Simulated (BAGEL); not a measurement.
# One shape, several levels: quartet CH6GaSi

We compute a comparison of 3 runs (ROHF/6-31G*, UHF/6-31G*, UHF/cc-pVDZ) of quartet CH6GaSi. 

The results are computed with BAGEL 1.2.2.

5 further runs of the same task are left out: 3 that didn't finish, 2 set aside as unsound or not needed.

## 1. The structure to begin with

CH6GaSi: 9 atoms, total charge 0, spin state quartet. SMILES of the parent species: `[CH3][Ga][SiH3]`. The coordinates come from a PBE0-D4/def2-TZVP relaxation. That shape belongs to the parent species and isn't relaxed for this state.

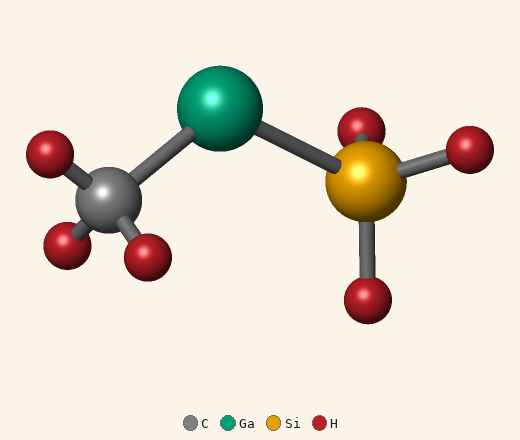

The structure, seen from a chosen angle (carbon grey, gallium teal, silicon amber, hydrogen red).

## 2. The energy at ROHF/6-31G(d) (density fitting with qzvpp-jkfit, spherical functions) (run 1)

Contents of calc.json:

```json
{ "bagel": [

{
  "title": "molecule",
  "basis": "6-31gs.json",
  "df_basis": "qzvpp-jkfit",
  "angstrom": true,
  "geometry": [
    { "atom": "C", "xyz": [      -0.932500,       1.329700,      -1.144900 ] },
    { "atom": "Ga", "xyz": [       0.722200,       0.829100,      -0.157900 ] },
    { "atom": "Si", "xyz": [       0.944900,      -1.267800,       1.096800 ] },
    { "atom": "H", "xyz": [      -1.150000,       0.556100,      -1.887900 ] },
    { "atom": "H", "xyz": [      -0.852800,       2.293700,      -1.646200 ] },
    { "atom": "H", "xyz": [      -1.769800,       1.360000,      -0.440700 ] },
    { "atom": "H", "xyz": [       2.116100,      -2.019800,       0.562300 ] },
    { "atom": "H", "xyz": [      -0.230700,      -2.189400,       1.080800 ] },
    { "atom": "H", "xyz": [       1.241100,      -0.937900,       2.520500 ] }
  ]
},

{
  "title": "rohf",
  "nopen": 3
},

{
  "title": "print",
  "file": "orbitals.molden",
  "orbitals": true
}

]}
```

The basis set 6-31G* is read from a file made from the Basis Set Exchange's data (not shown).

Launch:

```sh
BAGEL_NUM_THREADS=1 BAGEL calc.json > calc.out
```

The program printed:

```text
* using 1 threads per process

  ===============================================================
  ===============================================================

  *** Geometry ***

  { "atom" : "C", "xyz" : [     -1.762170,      2.512769,     -2.163547 ] },
  { "atom" : "Ga", "xyz" : [      1.364760,      1.566772,     -0.298388 ] },
  { "atom" : "Si", "xyz" : [      1.785602,     -2.395795,      2.072652 ] },
  { "atom" : "H", "xyz" : [     -2.173185,      1.050877,     -3.567614 ] },
  { "atom" : "H", "xyz" : [     -1.611558,      4.334465,     -3.110867 ] },
  { "atom" : "H", "xyz" : [     -3.344437,      2.570028,     -0.832802 ] },
  { "atom" : "H", "xyz" : [      3.998849,     -3.816869,      1.062593 ] },
  { "atom" : "H", "xyz" : [     -0.435960,     -4.137366,      2.042416 ] },
  { "atom" : "H", "xyz" : [      2.345339,     -1.772374,      4.763055 ] },

  Number of auxiliary basis functions:      577

  Since a DF basis is specified, we compute 2- and 3-index integrals:
    o Being stored without compression. Storage requirement is 0.027 GB

  Number of basis functions:       76
  Number of electrons      :       57

    * METHOD: MOLECULE                             0.52

  *** Open-shell HF ***

  === Nuclear Repulsion ===
   221.7518236190

      * DIIS with orbital gradients will be used.

  === ROHF iteration (6-31gs.json) ===
      0      -2252.98074398          0.02001706           0.21
      1      -2253.05384408          0.01046736           0.21
      2      -2253.06804097          0.00660237           0.21
      3      -2253.07314908          0.00152630           0.22
      4      -2253.07479321          0.00087253           0.22
      5      -2253.07540440          0.00073096           0.22
      6      -2253.07613567          0.00057943           0.23
      7      -2253.07683768          0.00035364           0.22
      8      -2253.07713475          0.00010004           0.22
      9      -2253.07726690          0.00004116           0.22
     10      -2253.07726601          0.00001577           0.21
     11      -2253.07728058          0.00000940           0.21
     12      -2253.07727611          0.00000151           0.21
     13      -2253.07727794          0.00000051           0.21
     14      -2253.07727806          0.00000025           0.21
     15      -2253.07727808          0.00000012           0.21
     16      -2253.07727810          0.00000003           0.22
     17      -2253.07727809          0.00000001           0.22
     18      -2253.07727809          0.00000001           0.21
    * SCF iteration converged.

    * S^2 (ROHF) is 3.7500

    * Permanent dipole moment:
           (    0.433502,     0.640925,    -0.169212) a.u.

    * METHOD: ROHF                                 4.40

    * METHOD: PRINT                                0.01

  ===============================================================
```

Wall time 5.4 s (1 thread of Intel Xeon Platinum 8375C at 2.90GHz (Ice Lake), shared host); peak memory 0.14 GiB.

## 3. A single-point energy at UHF/6-31G(d) (density fitting with qzvpp-jkfit, spherical functions) (run 2)

Contents of input.json:

```json
{ "bagel": [

{
  "title": "molecule",
  "basis": "6-31gs.json",
  "df_basis": "qzvpp-jkfit",
  "angstrom": true,
  "geometry": [
    { "atom": "C", "xyz": [      -0.932500,       1.329700,      -1.144900 ] },
    { "atom": "Ga", "xyz": [       0.722200,       0.829100,      -0.157900 ] },
    { "atom": "Si", "xyz": [       0.944900,      -1.267800,       1.096800 ] },
    { "atom": "H", "xyz": [      -1.150000,       0.556100,      -1.887900 ] },
    { "atom": "H", "xyz": [      -0.852800,       2.293700,      -1.646200 ] },
    { "atom": "H", "xyz": [      -1.769800,       1.360000,      -0.440700 ] },
    { "atom": "H", "xyz": [       2.116100,      -2.019800,       0.562300 ] },
    { "atom": "H", "xyz": [      -0.230700,      -2.189400,       1.080800 ] },
    { "atom": "H", "xyz": [       1.241100,      -0.937900,       2.520500 ] }
  ]
},

{ "title": "uhf", "nopen": 3 },

{ "title": "print", "file": "orbitals.molden", "orbitals": true }

]}
```

The basis set 6-31G* is read from a file made from the Basis Set Exchange's data (not shown).

Launch:

```sh
BAGEL_NUM_THREADS=1 BAGEL input.json > input.out
```

The program printed:

```text
* using 1 threads per process

  ===============================================================
  ===============================================================

  *** Geometry ***

  { "atom" : "C", "xyz" : [     -1.762170,      2.512769,     -2.163547 ] },
  { "atom" : "Ga", "xyz" : [      1.364760,      1.566772,     -0.298388 ] },
  { "atom" : "Si", "xyz" : [      1.785602,     -2.395795,      2.072652 ] },
  { "atom" : "H", "xyz" : [     -2.173185,      1.050877,     -3.567614 ] },
  { "atom" : "H", "xyz" : [     -1.611558,      4.334465,     -3.110867 ] },
  { "atom" : "H", "xyz" : [     -3.344437,      2.570028,     -0.832802 ] },
  { "atom" : "H", "xyz" : [      3.998849,     -3.816869,      1.062593 ] },
  { "atom" : "H", "xyz" : [     -0.435960,     -4.137366,      2.042416 ] },
  { "atom" : "H", "xyz" : [      2.345339,     -1.772374,      4.763055 ] },

  Number of auxiliary basis functions:      577

  Since a DF basis is specified, we compute 2- and 3-index integrals:
    o Being stored without compression. Storage requirement is 0.027 GB

  Number of basis functions:       76
  Number of electrons      :       57

    * METHOD: MOLECULE                             0.50

  *** Open-shell HF ***

  === Nuclear Repulsion ===
   221.7518236190

      * DIIS with orbital gradients will be used.

  === UHF iteration (6-31gs.json) ===
      0      -2252.98074398          0.02001706           0.21
      1      -2253.06178157          0.01014200           0.21
      2      -2253.07595182          0.00624655           0.22
      3      -2253.08030504          0.00135608           0.19
      4      -2253.08147982          0.00060994           0.22
      5      -2253.08170471          0.00036126           0.23
[... 20 lines of this table left out ...]
     26      -2253.08209991          0.00000001           0.21
     27      -2253.08209991          0.00000001           0.20
    * SCF iteration converged.

    * S^2 (UHF) is 3.7705

    * Permanent dipole moment:
           (    0.547354,     0.546238,    -0.068035) a.u.

    * METHOD: UHF                                  6.18

    * METHOD: PRINT                                0.01

  ===============================================================
```

Run time: 6.9 s. Hardware: 1 thread of Intel Xeon Platinum 8375C at 2.90GHz (Ice Lake), shared host; peak memory 0.14 GiB.

## 4. A single-point energy at UHF/cc-pVDZ (density fitting with qzvpp-jkfit) (run 3)

Contents of job.json:

```json
{ "bagel": [

{
  "title": "molecule",
  "basis": "cc-pvdz.json",
  "df_basis": "qzvpp-jkfit",
  "angstrom": true,
  "geometry": [
    { "atom": "C", "xyz": [   -0.932500,    1.329700,   -1.144900 ] },
    { "atom": "Ga", "xyz": [    0.722200,    0.829100,   -0.157900 ] },
    { "atom": "Si", "xyz": [    0.944900,   -1.267800,    1.096800 ] },
    { "atom": "H", "xyz": [   -1.150000,    0.556100,   -1.887900 ] },
    { "atom": "H", "xyz": [   -0.852800,    2.293700,   -1.646200 ] },
    { "atom": "H", "xyz": [   -1.769800,    1.360000,   -0.440700 ] },
    { "atom": "H", "xyz": [    2.116100,   -2.019800,    0.562300 ] },
    { "atom": "H", "xyz": [   -0.230700,   -2.189400,    1.080800 ] },
    { "atom": "H", "xyz": [    1.241100,   -0.937900,    2.520500 ] }
  ]
},
{ "title": "uhf", "nopen": 3 },
{ "title": "print", "file": "orbitals.molden", "orbitals": true }

]}
```

The basis set cc-pVDZ is read from a file made from the Basis Set Exchange's data (not shown).

Launch:

```sh
BAGEL_NUM_THREADS=1 BAGEL job.json > job.out
```

The program printed:

```text
* using 1 threads per process

  ===============================================================
  ===============================================================

  *** Geometry ***

  { "atom" : "C", "xyz" : [     -1.762170,      2.512769,     -2.163547 ] },
  { "atom" : "Ga", "xyz" : [      1.364760,      1.566772,     -0.298388 ] },
  { "atom" : "Si", "xyz" : [      1.785602,     -2.395795,      2.072652 ] },
  { "atom" : "H", "xyz" : [     -2.173185,      1.050877,     -3.567614 ] },
  { "atom" : "H", "xyz" : [     -1.611558,      4.334465,     -3.110867 ] },
  { "atom" : "H", "xyz" : [     -3.344437,      2.570028,     -0.832802 ] },
  { "atom" : "H", "xyz" : [      3.998849,     -3.816869,      1.062593 ] },
  { "atom" : "H", "xyz" : [     -0.435960,     -4.137366,      2.042416 ] },
  { "atom" : "H", "xyz" : [      2.345339,     -1.772374,      4.763055 ] },

  Number of auxiliary basis functions:      577

  Since a DF basis is specified, we compute 2- and 3-index integrals:
    o Being stored without compression. Storage requirement is 0.037 GB

  Number of basis functions:       89
  Number of electrons      :       57

    * METHOD: MOLECULE                             0.50

  *** Open-shell HF ***

  === Nuclear Repulsion ===
   221.7518236190

      * DIIS with orbital gradients will be used.

  === UHF iteration (cc-pvdz.json) ===
      0      -2253.22950036          0.01821650           0.30
      1      -2253.33134014          0.00755046           0.29
      2      -2253.34809901          0.00376484           0.28
      3      -2253.35178627          0.00133794           0.29
      4      -2253.35346164          0.00050450           0.29
      5      -2253.35377158          0.00031413           0.29
[... 16 lines of this table left out ...]
     22      -2253.35416545          0.00000001           0.23
     23      -2253.35416545          0.00000001           0.23
    * SCF iteration converged.

    * S^2 (UHF) is 3.7705

    * Permanent dipole moment:
           (    0.534666,     0.475133,    -0.034256) a.u.

    * METHOD: UHF                                  6.68

    * METHOD: PRINT                                0.02

  ===============================================================
```

Run time: 7.5 s. Hardware: 1 thread of Intel Xeon Platinum 8375C at 2.90GHz (Ice Lake), shared host; peak memory 0.16 GiB.

## 5. The series

```tsv
run	level	energy (Eh)	dipole moment (D)	⟨S²⟩	wall time
1	ROHF/6-31G* (density fitting with qzvpp-jkfit, spherical functions)	-2253.077278	2.01	3.750	5.4 s
2	UHF/6-31G* (density fitting with qzvpp-jkfit, spherical functions)	-2253.082100	1.97	3.771	6.9 s
3	UHF/cc-pVDZ (density fitting with qzvpp-jkfit)	-2253.354165	1.82	3.771	7.5 s
```

## 6. What came out

| quantity | value |
| --- | --- |
| run 3: total energy | -2253.35417 Eh |
| run 3: dipole moment | 1.82 D |
| run 3: ⟨S²⟩ | 3.771 |

The dipole moment (its size) runs from 1.82 D (UHF/cc-pVDZ) to 2.01 D (ROHF/6-31G*). The two ends differ in method and basis. All runs together took 20 s, the longest 7.5 s.
